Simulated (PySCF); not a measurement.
## Electronic structure of C$_{7}$H$_{8}$NP (SMILES C=Cc1nccpc1C) in real space

```yaml
atoms:
  - { symbol: C, position_ang: [-0.8564, 2.5620, 0.4848] }
  - { symbol: C, position_ang: [-1.0707, 1.2750, 0.2399] }
  - { symbol: C, position_ang: [0.0172, 0.3097, 0.0582] }
  - { symbol: N, position_ang: [1.2416, 0.8298, 0.1581] }
  - { symbol: C, position_ang: [2.3271, 0.1048, 0.0205] }
  - { symbol: C, position_ang: [2.3902, -1.2511, -0.2392] }
  - { symbol: P, position_ang: [0.9828, -2.2393, -0.4278] }
  - { symbol: C, position_ang: [-0.2642, -1.0374, -0.1978] }
  - { symbol: C, position_ang: [-1.6769, -1.5444, -0.2928] }
  - { symbol: H, position_ang: [0.1469, 2.9439, 0.5600] }
  - { symbol: H, position_ang: [-1.6668, 3.2587, 0.6151] }
  - { symbol: H, position_ang: [-2.0788, 0.8964, 0.1659] }
  - { symbol: H, position_ang: [3.2508, 0.6657, 0.1289] }
  - { symbol: H, position_ang: [3.3585, -1.7254, -0.3297] }
  - { symbol: H, position_ang: [-1.6747, -2.6149, -0.4966] }
  - { symbol: H, position_ang: [-2.2158, -1.3759, 0.6397] }
  - { symbol: H, position_ang: [-2.2179, -1.0457, -1.0971] }
```

Geometry: GFN2-xTB.

Method: wB97X-D/def2-SVPD, SCF density, gas phase (PySCF 2.14.0).

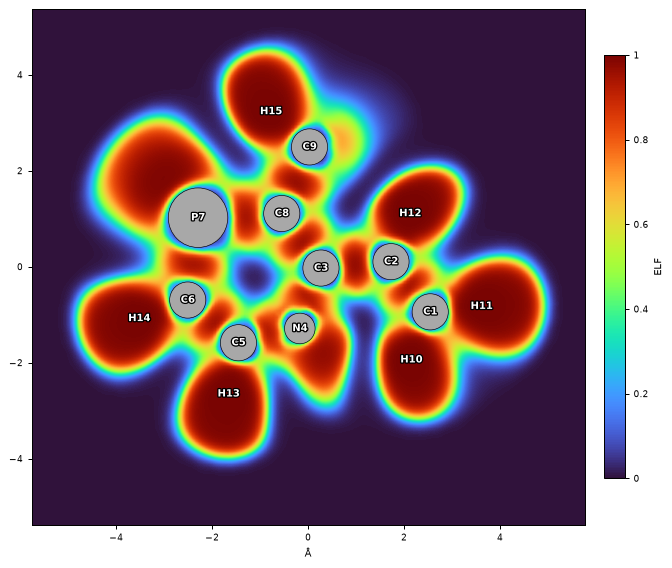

Figure 1. ELF on the plane of atoms C6, C5 and H13. Grey discs cover the atomic cores.

### What does the map show?

The section cuts through C, N, P and H sites. C–N (1.31 Å): the ELF peaks at about 0.90 between the atoms; localised, covalent bonding. C–C (1.33 Å): the ELF peaks at about 0.95 between the atoms (a multiple bond). C–P (1.73 Å): the ELF peaks at about 0.95 between the atoms (localised, covalent bonding). C–H (1.08 Å): the ELF climbs to about 1 towards the hydrogen, as it does in any bond to H: a covalent bond by its length. C–C (1.38 Å): the ELF peaks at about 0.95 between the atoms: a covalent bond. The ELF also peaks beside N4 and P7, away from the bonds: lone-pair regions.

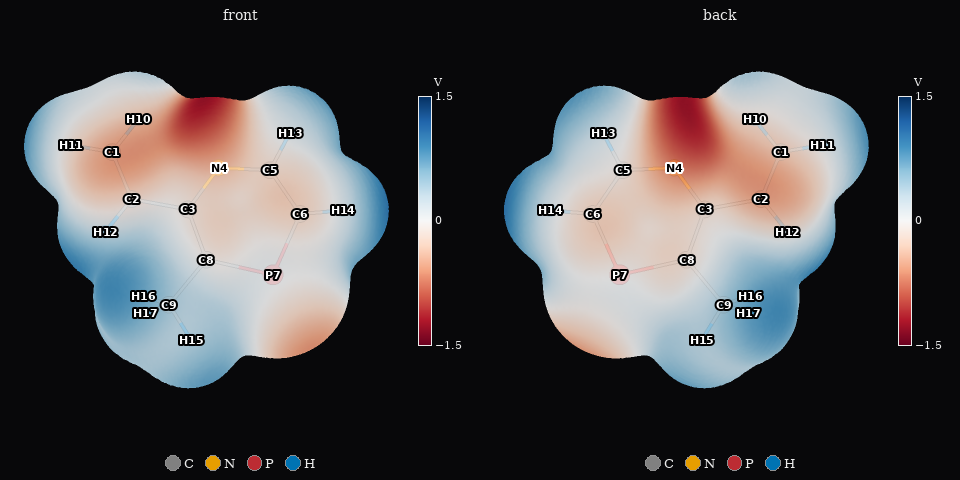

Figure 2. The molecular electrostatic potential painted on the density surface at 0.002 e/bohr³, seen from the front and from behind; the colour scale runs from red (negative) to blue (positive).

### Describe the electrostatic potential map.

The most negative region (about −1.3 V) lies over N4, the most positive (about +1.0 V) over H14. N4 is a likely acceptor of a hydrogen bond.

Run time: the TDDFT wB97X-D/def2-SVPD run behind this (17 atoms in its input) took 2.9 min (wall time) on one thread (processor not recorded).
